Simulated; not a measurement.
CH5NOSi (SMILES C1N[SiH2]O1)

Input

```
crystal:
  periodic: [false, false, false]
  atoms:
    - {symbol: C, position_ang: [-0.800821, 0.729622, 0.121725]}
    - {symbol: N, position_ang: [-0.090764, 0.038960, -0.961183]}
    - {symbol: Si, position_ang: [0.727212, -0.867051, 0.259505]}
    - {symbol: O, position_ang: [-0.320789, -0.023690, 1.246060]}
    - {symbol: H, position_ang: [-1.889661, 0.630652, 0.053917]}
    - {symbol: H, position_ang: [-0.531625, 1.788521, 0.220586]}
    - {symbol: H, position_ang: [0.287348, 0.591764, -1.711296]}
    - {symbol: H, position_ang: [2.176211, -0.596611, 0.480837]}
    - {symbol: H, position_ang: [0.531488, -2.338466, 0.272851]}
basis:
  gaussian: {orbitals: def2-TZVPP}
hamiltonian: {xc: pbe0, dispersion: d4}
output: {orbitals: {seedname: orbitals}}
```

Launched as:

```sh
dft run in.yaml --threads 2 --pin off --events-out ev --progress --plain --max-ram 4352MiB
```

Geometry: PBE0-D4/def2-TZVP.

Computed with RKS PBE0-D4/def2-TZVPP.

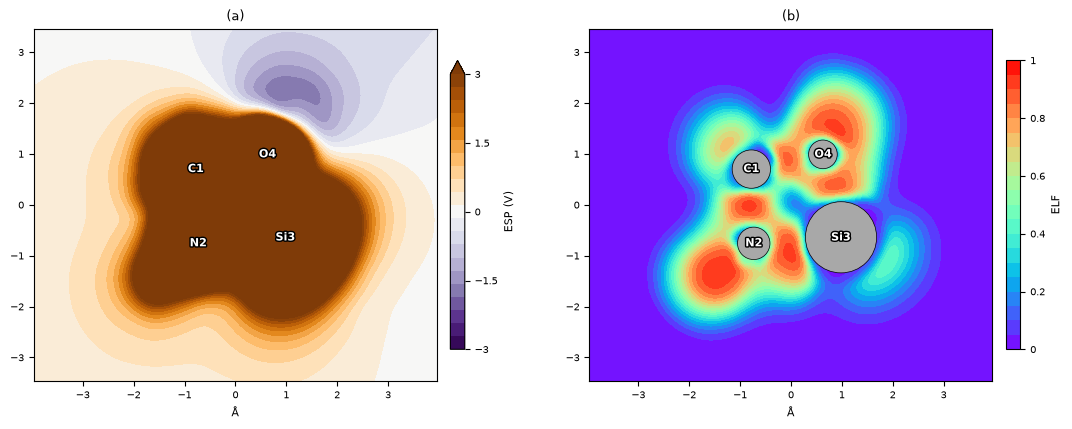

Figure 1. (a) molecular electrostatic potential; (b) electron localisation function on the plane of atoms C1, O4 and Si3. Grey discs cover the atomic cores in the ELF map.

What does the map show?

The section cuts through C, N, Si and O sites.
C–O (1.44 Å): the ELF peaks at about 0.85 between the atoms; a shared but strongly polarised pair.
C–N (1.47 Å): the ELF peaks at about 0.90 between the atoms: a shared electron pair.
Si–O (1.67 Å): the ELF peaks at about 0.85 between the atoms; a shared but strongly polarised pair.
Si–N (1.73 Å): the ELF peaks at about 0.90 between the atoms (a polar covalent bond).
The ELF also peaks beside O4, away from the bonds: lone-pair regions.
In this plane, outside the dense part of the molecule, the potential is most negative (−1.8 V) near O4.

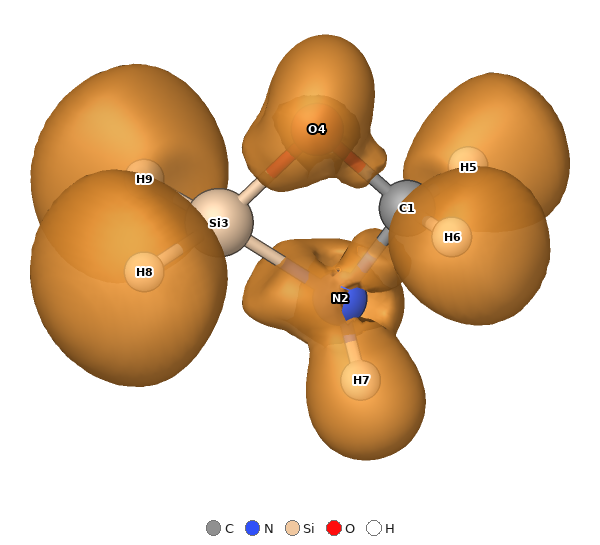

Figure 2. Isosurface of the ELF at 0.75 (orange), seen across its widest extent. Core shells and regions of very low density are left out.

Describe the localisation domains.

The ELF exceeds this value in four regions around hydrogen nuclei, one region on O in which the atom's valence shell and bonds are merged and one joined region spread over several atoms (H, N), in which their bonds and any lone pairs are merged.

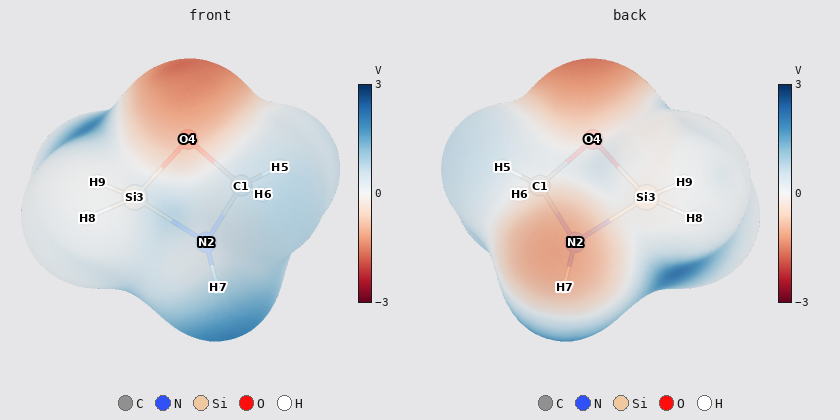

Figure 3. The electrostatic potential painted on the density surface at 0.002 e/bohr³, seen from the front and from behind; the colour scale runs from red (negative) to blue (positive).

Which sites attract a positive test charge, and which a negative one?

A positive charge is drawn to the negative regions and a negative charge to the positive ones. The most negative region (about −1.6 V) lies over O4, the most positive (about +2.0 V) over Si3 and H7. O4 is a likely acceptor of a hydrogen bond.

Cost: a run of the PBE0-D4/def2-TZVPP single point behind this (9 atoms in its input) took 3.1 s of wall time on 2 threads of Arm Neoverse V1. The host was shared with other jobs. The program was a development build.
